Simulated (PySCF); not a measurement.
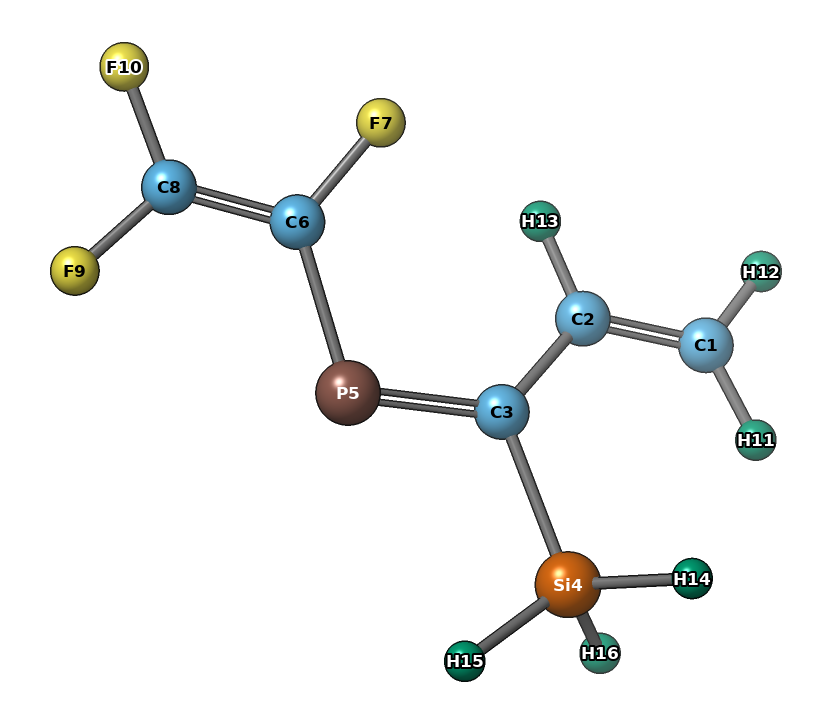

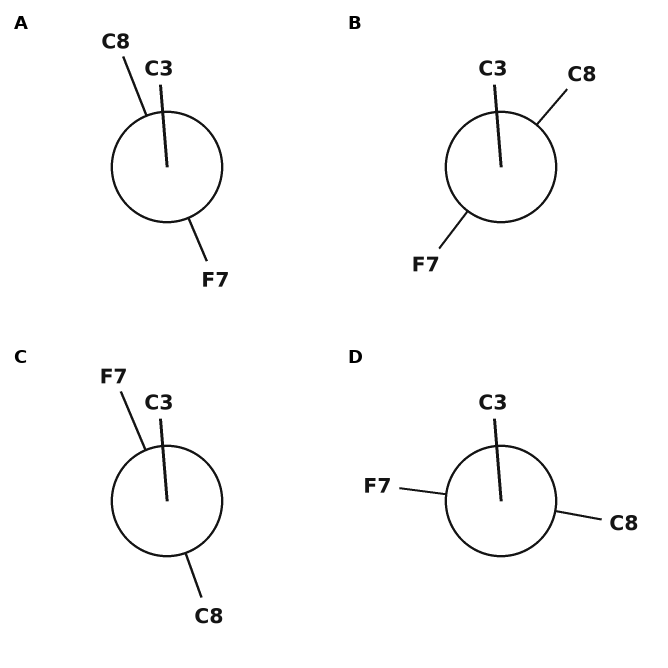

Distant atoms are faded towards the background colour. Bonds that would overlap in a projection are set slightly apart. The computed structure is the end point of a PBE0-D3(BJ)/def2-SVP optimisation. No frequency run is at hand to confirm it as a minimum.

Which Newman projection shows the view along P5–C6, with P5 in front?

Answer. C. The torsion angle C3–P5–C6–F7 is −18°, synperiplanar.

Cost: the PBE0-D3(BJ)/def2-SVP geometry optimisation behind this (16 atoms in its input) took 3.1 min (wall time) on one thread of Arm Neoverse V1, with a peak memory of 0.77 GiB. The host was shared with other jobs, which can slow a run.
